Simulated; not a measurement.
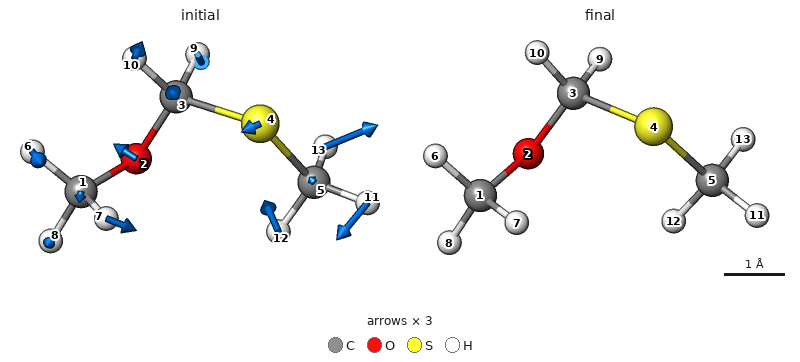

The structure of C3H8OS (coarse preliminary run) before (left) and after (right) a relaxation, at one scale. The blue arrows give the displacements, magnified 3 times.

Style: ball-and-stick. Shown face on.

The start comes from a force field.

Method: RKS PBE-D4/def2-SVP. Set-up: force threshold 0.03 eV/Å; at most 200 steps.

Question: Summarise the run.

Answer: The atom that moves furthest after the best rigid fit is H13 (0.37 Å). Largest moves by element: H 0.37 Å, O 0.16 Å, C 0.14 Å, S 0.13 Å. Near-neighbour distances that change, for instance: C3–S4 1.781 → 1.845 Å, C5–H13 1.060 → 1.110 Å, C1–H7 1.067 → 1.114 Å, C1–H8 1.152 → 1.106 Å. Bond angles that change, for instance: H9–C3–H10 102.0° → 109.1°, S4–C3–H10 110.4° → 104.3°, H6–C1–H8 103.5° → 108.9°. The energy falls by 8.80 kcal/mol in 6 geometry steps. The largest force component goes from 3 to 0.023 eV/Å. The run took about 40 core-seconds on a shared host.

Hardware used: 4 threads of Arm Neoverse V1. The machine was shared with other jobs. The program was a development build.
